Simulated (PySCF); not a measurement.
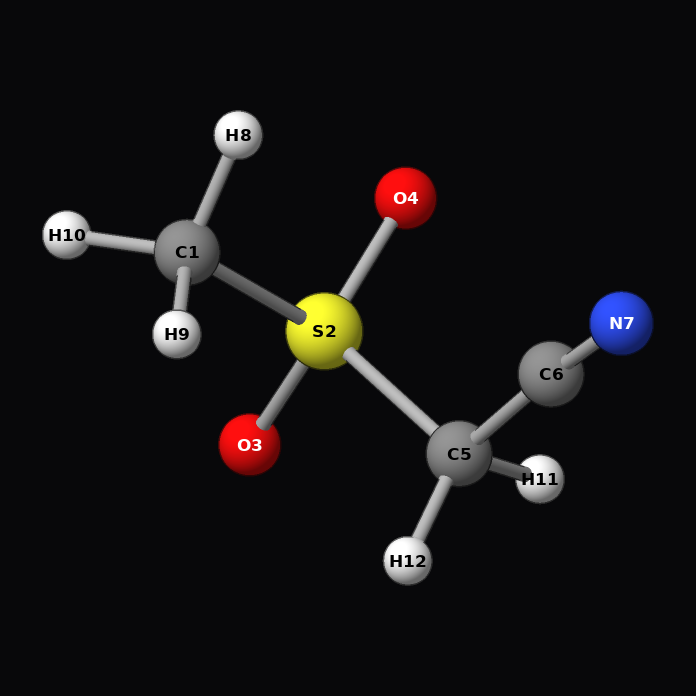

The questions are on isotropic NMR shieldings of the H atoms. Geometry: a frame of a GFN2-xTB molecular-dynamics simulation, not a minimum. Method: GIAO PBE0/pcSseg-1 NMR shielding, non-relativistic, gas phase (PySCF 2.14.0).

List the isotropic NMR shieldings of the H atoms.

| atom | σ (ppm) |
| --- | --- |
| H8 | 27.74 |
| H9 | 27.73 |
| H10 | 27.72 |
| H11 | 27.38 |
| H12 | 26.88 |

Run time: the PBE0/pcSseg-1 NMR shielding run behind this (12 atoms in its input) took 15 s of wall time on one thread of Arm Neoverse V1, with a peak memory of 0.71 GiB. The host was shared with other jobs, which can slow a run.
